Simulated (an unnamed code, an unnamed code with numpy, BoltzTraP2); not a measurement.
## Ca2TeSe (invented, alpha-NaFeO2 type): Seebeck coefficient, 600 K against p-type doping, fitted and tested on a withheld row

System: Ca2TeSe (invented, alpha-NaFeO2 type), 1 Se, 1 Te and 2 Ca in the cell, space group R-3m. Cell as run: a = 7.467, b = 7.467, c = 7.467 Å, angles 33.4, 33.4, 33.4°, 4 atoms. From the study “Band extrema and thermoelectric coefficients of Ca2TeSe (invented, alpha-NaFeO2 type)”.

Method: DFT PBEsol, scalar-relativistic, plane waves, PAW (unnamed code). Settings shared by all rows: cutoff 420 eV. Semilocal functionals usually give gaps that are too small, and light masses that are too light along with them. Spin–orbit coupling is left out, which can shift and split bands of the heavier elements. The structure was built on a prototype and is not known to exist; its stability against other structures was not tested.

Boltzmann transport in rigid bands with a constant relaxation time, without phonon drag. Mean of the diagonal.

Results; the value marked ? is withheld:

```
p-type doping (cm⁻³)  Seebeck coefficient, 600 K (μV/K)
            1.000e17                              768.6
            1.000e18                              570.3
            3.000e18                              476.0
            1.000e19                                  ?
            3.000e19                              282.0
            1.000e20                              188.7
            3.000e20                              118.6
            1.000e21                               69.8
```

Choose a law, fit it, and give the withheld Seebeck coefficient, 600 K (p-type doping = 1.000e19 cm⁻³).

**Law.** For a non-degenerate semiconductor the Seebeck coefficient moves by (k/e) ln 10 = 198 μV/K for each decade of carriers, a straight line in log10 n. Only rows with |S| over 200 μV/K (a picked bound, near the onset of degeneracy) and past any maximum of |S| are used. In symbols, S = c0 + c1 log10 n, with Seebeck coefficient, 600 K in μV/K.

**Fit.** Least squares on 4 rows: the means are 18.2385 for log10 n and 524.225 for the value; the sums about the means are Sxx = 3.18153 and Sxy = -625.145. So c1 = Sxy/Sxx = -196.492 and c0 = 524.225 − c1 × 18.2385 = 4107.94.

```csv
p-type doping (cm⁻³),log10 n,computed,fit,computed − fit
1.000e17,17,768.6,767.58,1.02
1.000e18,18,570.3,571.08,-0.78
3.000e18,18.477,476.0,477.36,-1.36
3.000e19,19.477,282.0,280.87,1.13
```

The slope is -196 μV/K a decade, 99 % of the non-degenerate 198.

**Prediction.** At p-type doping = 1.000e19 cm⁻³, log10 n = 19, so the law predicts 374.59 μV/K. The computed value is 373.4 μV/K, 1.19 below the prediction (0.3 % of it). The row lies between fitted rows, so this is an interpolation. The miss is about equal to the rms residual of the fit, 1.09.

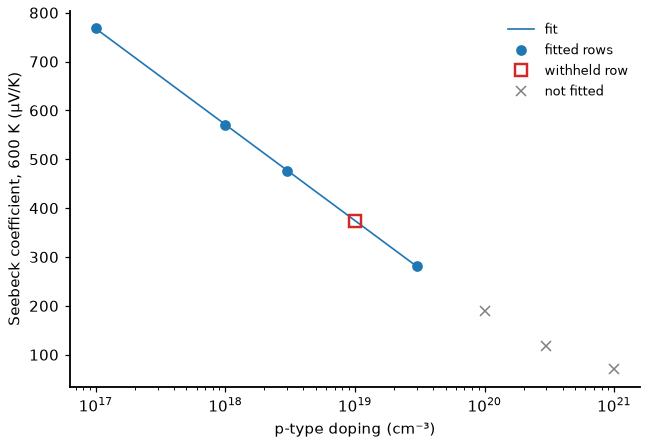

The rows, the fitted law and the withheld row.

Measured cost of this study's runs, whether or not they are used above (unnamed code, PBEsol, Ca2TeSe, 4 atoms, cutoff 420 eV), all on 2 threads of Intel Xeon Platinum 8488C (Sapphire Rapids), shared host:

| run | k-mesh | dense mesh | runs | wall time |
| --- | --- | --- | --- | --- |
| SCF | 6×6×6 | – | 1 | 2.2 s |
| cell relaxation | 6×6×6 | – | 1 | 11 s |
| cell relaxation | 9×9×9 | – | 2 | 21 to 24 s each |
| SCF | 9×9×9 | – | 1 | 5.9 s |
| SCF, dense-mesh levels and bands, from a saved state | 9×9×9 | 18×18×18 | 1 | 26 s |
| SCF and states at listed k-points, from a saved state | 9×9×9 | – | 1 | 8.6 s |

[Launcher and loader lines and one remark on files are left out of these logs.]

[Logs are printed without paths, hosts, clocks, repeated set-up lines and the standing remarks that a program may print on its own settings, such as how far it seeks lower states.]

[Hosts, paths, dates, database ids (printed as entryN), source tags and the programs' standing remarks are cut or masked in the printed files.]
